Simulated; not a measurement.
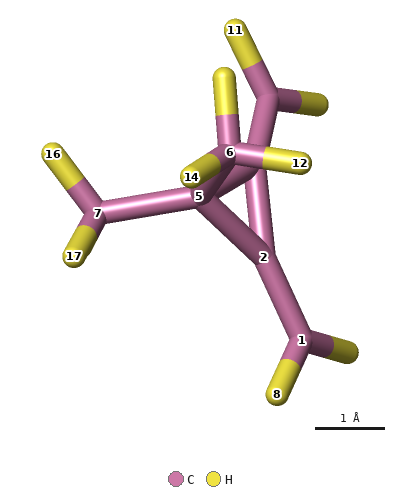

The structure as given in the input (stick view, seen at a tilt; atoms are numbered from 1 in the order of the input).

**Run report: C₇H₁₀, molecular dynamics (part 1 of 3)**

C₇H₁₀, SMILES C=C1C(=C)C1(C)C, computed with RKS PBE0/STO-3G.

One setting was made poor on purpose. It belongs to a series of runs on one base structure; here: dynamics from the last frame of an earlier run. Figures and captions count atoms from 1; the log counts them from 0 in places.

Input file
```yaml
crystal:
  periodic: [false, false, false]
  atoms:
    - { symbol: C, position_ang: [-0.555751, -2.025539, 1.221458] }
    - { symbol: C, position_ang: [-0.270827, -1.031306, 0.389149] }
    - { symbol: C, position_ang: [-0.127663, -0.533408, -0.960071] }
    - { symbol: C, position_ang: [-0.273778, -0.662778, -2.257299] }
    - { symbol: C, position_ang: [0.141054, 0.40747, 0.213887] }
    - { symbol: C, position_ang: [1.59658, 0.792577, 0.338709] }
    - { symbol: C, position_ang: [-0.872797, 1.474205, 0.542523] }
    - { symbol: H, position_ang: [-0.5726, -1.78218, 2.304688] }
    - { symbol: H, position_ang: [-0.920187, -2.97972, 0.802405] }
    - { symbol: H, position_ang: [-0.552435, -1.608916, -2.743302] }
    - { symbol: H, position_ang: [-0.053228, 0.182642, -2.94029] }
    - { symbol: H, position_ang: [2.221946, -0.051782, 0.428622] }
    - { symbol: H, position_ang: [1.9284, 1.266088, -0.576984] }
    - { symbol: H, position_ang: [1.795244, 1.450245, 1.195106] }
    - { symbol: H, position_ang: [-1.956758, 1.09859, 0.422046] }
    - { symbol: H, position_ang: [-0.834213, 2.389169, -0.047327] }
    - { symbol: H, position_ang: [-0.665262, 1.849944, 1.591207] }
basis:
  gaussian: { orbitals: STO-3G }
hamiltonian:
  xc: pbe0
md:
  timestep: 2.5
  n_steps: 40
  ensemble: nve
  temperature: 500.0
  initial_velocities: maxwell_boltzmann
  seed: 689593
```

Run as:
```bash
dft run input.yaml --threads 1 --pin off --max-ram 2048MiB --backend cpu --events-out ev --progress --plain --runs-dir out
```

The program's output
```
Engine: dft, aarch64-unknown-linux-gnu
Functional definition: PBE0
  parameter a = 0.25
  parameter kappa = 0.804
  parameter beta = 0.06672455060314922
  exchange = (1 - a)*pbe_x(kappa = kappa, mu = beta*pi^2/3) + a*exact_x
  correlation = pbe_c(beta = beta)
684 factors; integrals over basis functions are off by at most 1.2e-5 eV
mean field evaluation 1: about -7320.8609 eV, gradient 8.2e0 eV
mean field evaluation 2: about -7320.9309 eV, gradient 7.7e0 eV
mean field evaluation 4: about -7321.0954 eV, gradient 1.2e0 eV
mean field evaluation 8: about -7320.9458 eV, gradient 1.3e-2 eV
mean field -7320.94583175 eV, -269.0397970015 hartree, gradient 4.5e-5 eV, S^2 0.000000; 0 other end points of the search recorded, 0 dependent functions left out
the calculation of the forces begins
reference -7320.94585547 eV, -269.0397978731 hartree; 26, 26 occupied and 19, 19 virtual orbitals, 684 factors
md step     0: t =     0.00 fs  T =   500.0 K  F+E_penalty+E_count = -7320.94583175 eV  E_kin = 0.969450 eV  conserved = -7319.97638176 eV  (23 SCF iters)
these checks for a lower state are left out or cut short: starts, cluster_reference, orbital_swaps, neighbouring_geometries, increment
684 factors; integrals over basis functions are off by at most 1.8e-5 eV
mean field evaluation 16: about -7320.7306 eV, gradient 8.3e-2 eV
mean field -7320.57428069 eV, -269.0261427519 hartree, gradient 1.8e-5 eV, S^2 0.000000; 0 other end points of the search recorded, 0 dependent functions left out
[... from here on the field's lines of each further geometry are left out, up to the last ...]
md step     1: t =     2.50 fs  T =   404.2 K  F+E_penalty+E_count = -7320.57428069 eV  E_kin = 0.783663 eV  conserved = -7319.79061804 eV  (26 SCF iters)
md step     2: t =     5.00 fs  T =   333.7 K  F+E_penalty+E_count = -7320.54876590 eV  E_kin = 0.646971 eV  conserved = -7319.90179486 eV  (26 SCF iters)
md step     3: t =     7.50 fs  T =   248.0 K  F+E_penalty+E_count = -7320.02952390 eV  E_kin = 0.480787 eV  conserved = -7319.54873720 eV  (26 SCF iters)
md step     4: t =    10.00 fs  T =   407.5 K  F+E_penalty+E_count = -7320.00593654 eV  E_kin = 0.790152 eV  conserved = -7319.21578455 eV  (26 SCF iters)
md step     5: t =    12.50 fs  T =   498.1 K  F+E_penalty+E_count = -7320.21022886 eV  E_kin = 0.965756 eV  conserved = -7319.24447255 eV  (26 SCF iters)
md step     6: t =    15.00 fs  T =   401.8 K  F+E_penalty+E_count = -7320.20660067 eV  E_kin = 0.779016 eV  conserved = -7319.42758510 eV  (27 SCF iters)
md step     7: t =    17.50 fs  T =   351.7 K  F+E_penalty+E_count = -7320.27233876 eV  E_kin = 0.681902 eV  conserved = -7319.59043650 eV  (27 SCF iters)
md step     8: t =    20.00 fs  T =   308.8 K  F+E_penalty+E_count = -7320.18079076 eV  E_kin = 0.598771 eV  conserved = -7319.58202006 eV  (26 SCF iters)
md step     9: t =    22.50 fs  T =   363.6 K  F+E_penalty+E_count = -7320.33218491 eV  E_kin = 0.705037 eV  conserved = -7319.62714770 eV  (26 SCF iters)
md step    10: t =    25.00 fs  T =   377.2 K  F+E_penalty+E_count = -7320.30454157 eV  E_kin = 0.731256 eV  conserved = -7319.57328523 eV  (27 SCF iters)
md step    11: t =    27.50 fs  T =   375.5 K  F+E_penalty+E_count = -7320.37951795 eV  E_kin = 0.728077 eV  conserved = -7319.65144058 eV  (26 SCF iters)
md step    12: t =    30.00 fs  T =   303.9 K  F+E_penalty+E_count = -7320.16151187 eV  E_kin = 0.589227 eV  conserved = -7319.57228443 eV  (26 SCF iters)
md step    13: t =    32.50 fs  T =   308.3 K  F+E_penalty+E_count = -7320.09460283 eV  E_kin = 0.597770 eV  conserved = -7319.49683304 eV  (26 SCF iters)
md step    14: t =    35.00 fs  T =   322.7 K  F+E_penalty+E_count = -7319.85553610 eV  E_kin = 0.625591 eV  conserved = -7319.22994485 eV  (27 SCF iters)
md step    15: t =    37.50 fs  T =   395.9 K  F+E_penalty+E_count = -7319.88366658 eV  E_kin = 0.767679 eV  conserved = -7319.11598791 eV  (26 SCF iters)
md step    16: t =    40.00 fs  T =   427.0 K  F+E_penalty+E_count = -7319.77561199 eV  E_kin = 0.827851 eV  conserved = -7318.94776096 eV  (26 SCF iters)
md step    17: t =    42.50 fs  T =   492.0 K  F+E_penalty+E_count = -7319.75375507 eV  E_kin = 0.954008 eV  conserved = -7318.79974683 eV  (24 SCF iters)
md step    18: t =    45.00 fs  T =   541.2 K  F+E_penalty+E_count = -7320.02054866 eV  E_kin = 1.049246 eV  conserved = -7318.97130275 eV  (27 SCF iters)
md step    19: t =    47.50 fs  T =   337.4 K  F+E_penalty+E_count = -7319.58641348 eV  E_kin = 0.654092 eV  conserved = -7318.93232114 eV  (27 SCF iters)
md step    20: t =    50.00 fs  T =   347.4 K  F+E_penalty+E_count = -7319.99284843 eV  E_kin = 0.673630 eV  conserved = -7319.31921815 eV  (27 SCF iters)
md step    21: t =    52.50 fs  T =   372.7 K  F+E_penalty+E_count = -7320.25552573 eV  E_kin = 0.722677 eV  conserved = -7319.53284878 eV  (26 SCF iters)
md step    22: t =    55.00 fs  T =   342.9 K  F+E_penalty+E_count = -7319.99799507 eV  E_kin = 0.664860 eV  conserved = -7319.33313536 eV  (26 SCF iters)
md step    23: t =    57.50 fs  T =   478.8 K  F+E_penalty+E_count = -7320.62409668 eV  E_kin = 0.928384 eV  conserved = -7319.69571295 eV  (27 SCF iters)
md step    24: t =    60.00 fs  T =   396.1 K  F+E_penalty+E_count = -7320.12389833 eV  E_kin = 0.768034 eV  conserved = -7319.35586427 eV  (26 SCF iters)
md step    25: t =    62.50 fs  T =   362.3 K  F+E_penalty+E_count = -7319.88961189 eV  E_kin = 0.702449 eV  conserved = -7319.18716243 eV  (26 SCF iters)
md step    26: t =    65.00 fs  T =   431.2 K  F+E_penalty+E_count = -7320.28117168 eV  E_kin = 0.836021 eV  conserved = -7319.44515051 eV  (26 SCF iters)
md step    27: t =    67.50 fs  T =   367.1 K  F+E_penalty+E_count = -7319.85134978 eV  E_kin = 0.711717 eV  conserved = -7319.13963311 eV  (27 SCF iters)
md step    28: t =    70.00 fs  T =   451.8 K  F+E_penalty+E_count = -7320.03578067 eV  E_kin = 0.875981 eV  conserved = -7319.15980015 eV  (27 SCF iters)
md step    29: t =    72.50 fs  T =   460.0 K  F+E_penalty+E_count = -7320.00681752 eV  E_kin = 0.891864 eV  conserved = -7319.11495347 eV  (26 SCF iters)
md step    30: t =    75.00 fs  T =   389.1 K  F+E_penalty+E_count = -7319.89211530 eV  E_kin = 0.754339 eV  conserved = -7319.13777668 eV  (26 SCF iters)
md step    31: t =    77.50 fs  T =   352.4 K  F+E_penalty+E_count = -7320.24790855 eV  E_kin = 0.683242 eV  conserved = -7319.56466672 eV  (26 SCF iters)
md step    32: t =    80.00 fs  T =   336.7 K  F+E_penalty+E_count = -7320.31251684 eV  E_kin = 0.652746 eV  conserved = -7319.65977114 eV  (26 SCF iters)
md step    33: t =    82.50 fs  T =   349.0 K  F+E_penalty+E_count = -7320.27641083 eV  E_kin = 0.676653 eV  conserved = -7319.59975782 eV  (26 SCF iters)
md step    34: t =    85.00 fs  T =   440.1 K  F+E_penalty+E_count = -7320.55353667 eV  E_kin = 0.853320 eV  conserved = -7319.70021704 eV  (26 SCF iters)
md step    35: t =    87.50 fs  T =   448.5 K  F+E_penalty+E_count = -7320.27328064 eV  E_kin = 0.869588 eV  conserved = -7319.40369262 eV  (26 SCF iters)
md step    36: t =    90.00 fs  T =   399.7 K  F+E_penalty+E_count = -7319.81742450 eV  E_kin = 0.774965 eV  conserved = -7319.04245986 eV  (25 SCF iters)
md step    37: t =    92.50 fs  T =   403.9 K  F+E_penalty+E_count = -7319.80847962 eV  E_kin = 0.783130 eV  conserved = -7319.02534965 eV  (27 SCF iters)
md step    38: t =    95.00 fs  T =   333.8 K  F+E_penalty+E_count = -7319.40761826 eV  E_kin = 0.647134 eV  conserved = -7318.76048380 eV  (26 SCF iters)
md step    39: t =    97.50 fs  T =   534.0 K  F+E_penalty+E_count = -7319.40066069 eV  E_kin = 1.035338 eV  conserved = -7318.36532301 eV  (27 SCF iters)
the calculation of the forces begins
reference -7319.28784233 eV, -268.9788670142 hartree; 26, 26 occupied and 19, 19 virtual orbitals, 685 factors
685 factors; integrals over basis functions are off by at most 3.3e-5 eV
mean field -7319.28781865 eV, -268.9788661440 hartree, gradient 2.4e-5 eV, S^2 0.000000; 1 other end points of the search recorded, 0 dependent functions left out
the calculation of the forces begins
reference -7319.28784233 eV, -268.9788670142 hartree; 26, 26 occupied and 19, 19 virtual orbitals, 685 factors
md step    40: t =   100.00 fs  T =   542.4 K  F+E_penalty+E_count = -7319.28781865 eV  E_kin = 1.051572 eV  conserved = -7318.23624619 eV  (26 SCF iters)
```

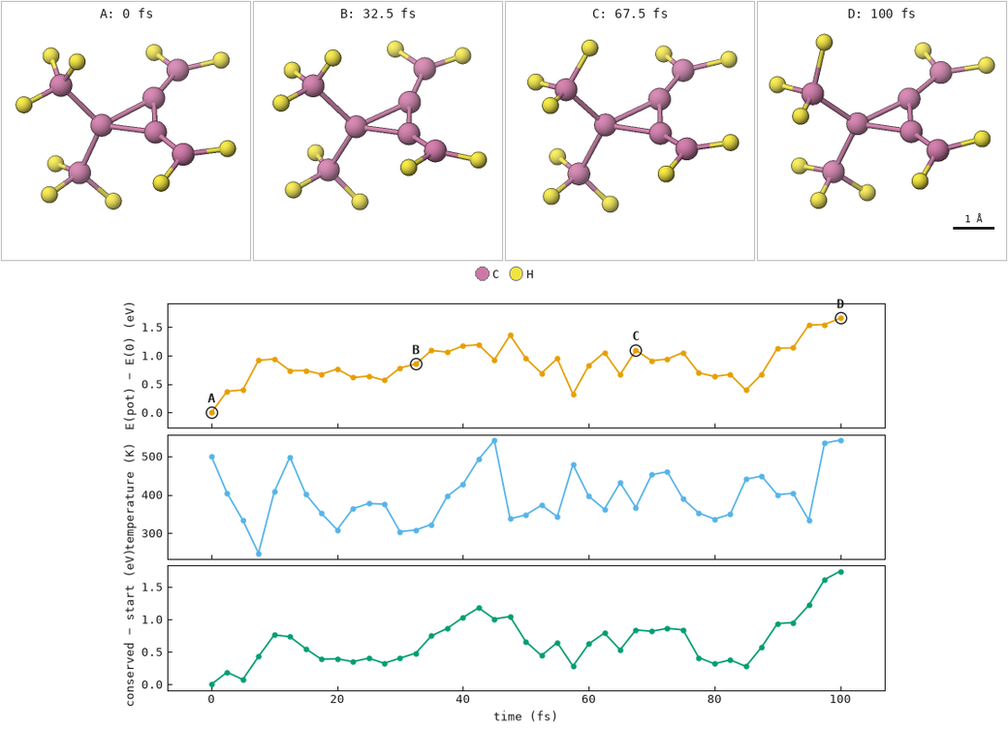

Frames of the molecular dynamics (ball-and-stick, seen at a tilt) above the curves, on which the letters mark them. The trajectory kept here has 41 frames over 100 fs. The temperature starts at 500 K, ranges from 248 to 542 K and averages 407 K over the second half. The potential energy ends 1.658 eV above its first value. The conserved quantity stays within 1.7 eV. After an unweighted best fit of the last frame on the first, the root-mean-square displacement is 0.41 Å, and H13 has moved furthest (0.93 Å).

```
Total energy: -7319.28784233 eV, -268.9788670142 hartree
Atom 0 at    -0.458406    -1.985478     1.163446 Å, force    -0.969751    -1.343955    -1.181101 eV/Å
Atom 1 at    -0.281194    -0.984878     0.320784 Å, force     0.466466    -0.206458     0.225717 eV/Å
Atom 2 at    -0.184132    -0.482709    -1.021768 Å, force     0.660273    -0.741265     1.492775 eV/Å
Atom 3 at    -0.409021    -0.849872    -2.253376 Å, force     0.101104     1.244102    -5.828690 eV/Å
Atom 4 at     0.169007     0.422008     0.139681 Å, force     0.458946     1.259758    -0.214487 eV/Å
Atom 5 at     1.592356     0.817992     0.584594 Å, force     4.892572    -2.048813    -6.175419 eV/Å
Atom 6 at    -0.808793     1.524819     0.512710 Å, force    -2.657289     0.798221    -1.461404 eV/Å
Atom 7 at    -0.550739    -1.798683     2.230117 Å, force     0.348290    -0.396155     0.439496 eV/Å
Atom 8 at    -0.693468    -2.999586     0.715360 Å, force     0.178864     1.102769     1.076084 eV/Å
Atom 9 at    -0.689516    -1.928169    -2.561663 Å, force     0.323913     2.019282     0.703904 eV/Å
Atom 10 at    -0.272698    -0.046796    -3.203406 Å, force    -0.453747    -2.898436     3.232593 eV/Å
Atom 11 at     2.626126     0.125238     0.019231 Å, force    -4.725909     2.383558     2.520556 eV/Å
Atom 12 at     1.854046     1.841972     0.234797 Å, force    -0.509391    -0.293121     0.432262 eV/Å
Atom 13 at     1.678415     0.748116     1.618129 Å, force     0.326835    -0.191804     2.872009 eV/Å
Atom 14 at    -1.838767     1.208093     0.168246 Å, force     1.068610     0.491196     0.368337 eV/Å
Atom 15 at    -0.655561     2.576920     0.147141 Å, force     0.494371    -1.228458    -0.192844 eV/Å
Atom 16 at    -0.864346     1.602460     1.572078 Å, force    -0.004157     0.049579     1.690211 eV/Å
Dipole moment:    -0.009509     0.056924     0.035017 e Å
```

Trajectory as extended XYZ (Å, eV, eV/Å), 28 of the 41 frames kept, from step=0 to step=40
```
17
Properties=species:S:1:pos:R:3:forces:R:3 step=0 time_fs=0.0 energy=-7320.94583 temperature=500.0
C    -0.5558   -2.0255    1.2215   -0.4730   0.6603   0.1099
C    -0.2708   -1.0313    0.3891    0.3822  -0.3543  -0.3584
C    -0.1277   -0.5334   -0.9601   -0.6364   0.1444   1.5438
C    -0.2738   -0.6628   -2.2573    0.2884   0.2133  -1.5004
C     0.1411    0.4075    0.2139   -0.1715  -0.7107  -1.3273
C     1.5966    0.7926    0.3387    0.1639   1.3643   0.4464
C    -0.8728    1.4742    0.5425   -2.3078   0.8547   1.6263
H    -0.5726   -1.7822    2.3047   -0.0080  -0.8074  -0.4636
H    -0.9202   -2.9797    0.8024    0.2579   0.0848   0.6396
H    -0.5524   -1.6089   -2.7433    0.0067   0.1097   0.1434
H    -0.0532    0.1826   -2.9403   -0.1920  -0.4021   0.2745
H     2.2219   -0.0518    0.4286    0.9722  -1.7821   0.4105
H     1.9284    1.2661   -0.5770    0.0532   0.7689  -0.4083
H     1.7952    1.4502    1.1951   -0.1056   0.0702  -0.0738
H    -1.9568    1.0986    0.4220    1.9481   0.4472   0.6185
H    -0.8342    2.3892   -0.0473    0.5229   0.0989  -0.7991
H    -0.6653    1.8499    1.5912   -0.7010  -0.7602  -0.8819
17
Properties=species:S:1:pos:R:3:forces:R:3 step=1 time_fs=2.5 energy=-7320.57428 temperature=404.2
C    -0.5575   -2.0333    1.2189    0.3623   1.9480   1.1597
C    -0.2738   -1.0250    0.4125   -0.2296  -0.9060  -1.4991
C    -0.1491   -0.5375   -0.9591   -0.2522   0.3470   1.7348
C    -0.2637   -0.6405   -2.2612    0.5139   0.9175  -2.3013
C     0.1147    0.3949    0.2000    1.8808   0.1680  -0.5060
C     1.5978    0.7999    0.3582    2.5958  -3.0755  -2.2476
C    -0.8627    1.4817    0.5298    0.6943   1.4120   0.8727
H    -0.5536   -1.8033    2.2898   -0.0145  -0.5369   0.1490
H    -0.8132   -3.0100    0.8943   -0.3821  -1.3841  -0.4851
H    -0.5598   -1.6111   -2.6926    0.1178   0.3496  -0.2887
H    -0.0005    0.2333   -2.9870   -0.7210  -1.8720   1.5126
H     2.3413   -0.1631    0.3334   -2.3977   2.6688   0.9958
H     1.8976    1.2313   -0.6333   -0.2863   0.6718   1.0636
H     1.7752    1.4797    1.1977    0.2432  -0.0641   0.0667
H    -1.8176    1.0474    0.4526   -2.1689  -0.4638   0.1234
H    -0.8395    2.3718   -0.1128    0.3738  -0.1782  -0.2056
H    -0.6700    1.8119    1.5645   -0.3295  -0.0023  -0.1448
17
Properties=species:S:1:pos:R:3:forces:R:3 step=3 time_fs=7.5 energy=-7320.02952 temperature=248.0
C    -0.5574   -2.0393    1.2280    0.5320  -1.4419   2.5441
C    -0.2848   -1.0266    0.4335   -0.6889  -1.1096  -1.8194
C    -0.1943   -0.5405   -0.9403    0.3309   0.1676  -1.5950
C    -0.2405   -0.5980   -2.2827   -0.5815  -2.2378   2.9022
C     0.0966    0.3771    0.1705    3.1623   1.5241   1.6672
C     1.6289    0.7763    0.3636   -6.2468   5.9138  -1.0024
C    -0.8435    1.5066    0.5059   -2.5306  -1.9926   2.0980
H    -0.5163   -1.9083    2.3382   -0.0079   0.2203  -0.7571
H    -0.6431   -3.1330    1.0077   -0.3661   1.1189  -0.7483
H    -0.5535   -1.5623   -2.6669   -0.0051  -0.2492  -0.8749
H     0.0274    0.1766   -2.9513    0.2538   1.3500  -0.8880
H     2.2172    0.0111    0.3384    4.6666  -6.2361   0.6017
H     1.8028    1.2929   -0.5703    0.5919   0.8220  -0.3995
H     1.7766    1.4901    1.1865    0.0757  -0.5503   0.0622
H    -1.8389    0.9411    0.5201    0.8367   1.7719  -0.4021
H    -0.8025    2.2976   -0.2415   -0.1379   0.5357   0.1724
H    -0.6984    1.7984    1.5919    0.1148   0.3931  -1.5610
```

The PBE0/STO-3G dynamics run behind this (17 atoms in its input) took 4.7 min on one thread of Arm Neoverse N1, with a peak memory of 0.13 GiB. The host was shared, and the program was a development build.
